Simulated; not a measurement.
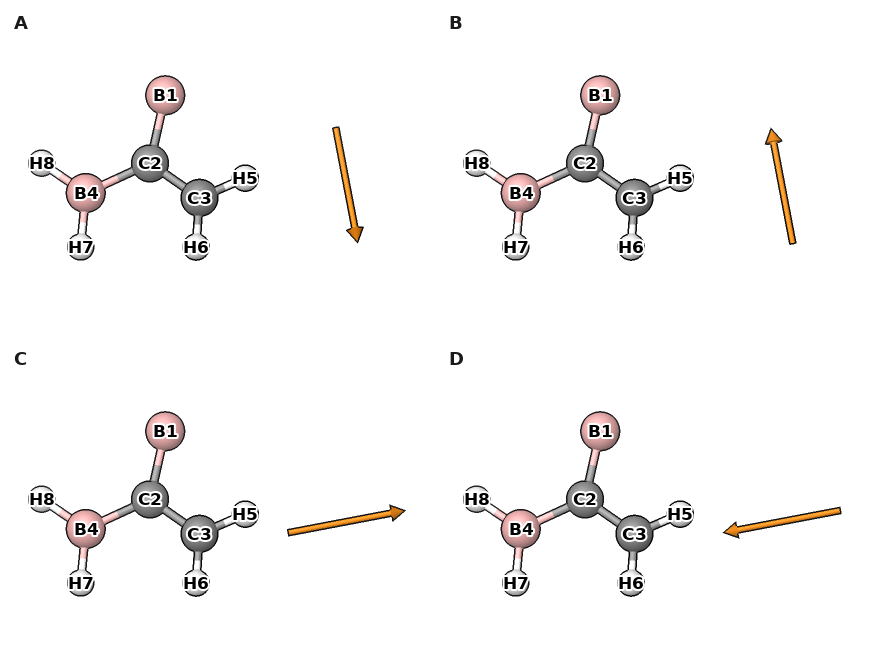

The same molecule four times, each with an arrow. The geometry was computed by an optimisation with PBE0-D4/def2-TZVP. No frequency run is at hand to confirm it as a minimum. Level of theory: RKS PBE0-D4/def2-TZVP.

Which arrow points along the dipole moment, from the negative to the positive end?

A. The dipole moment is 3.37 D; it points from the side of B1 to the side of H6 (the outermost atoms at the two ends).

Cost: the PBE0-D4/def2-TZVP relaxation behind this (8 atoms in its input) needed 54 s of wall time on 2 threads of Arm Neoverse V2. The host was shared, so the time is rough. The program was a development build.
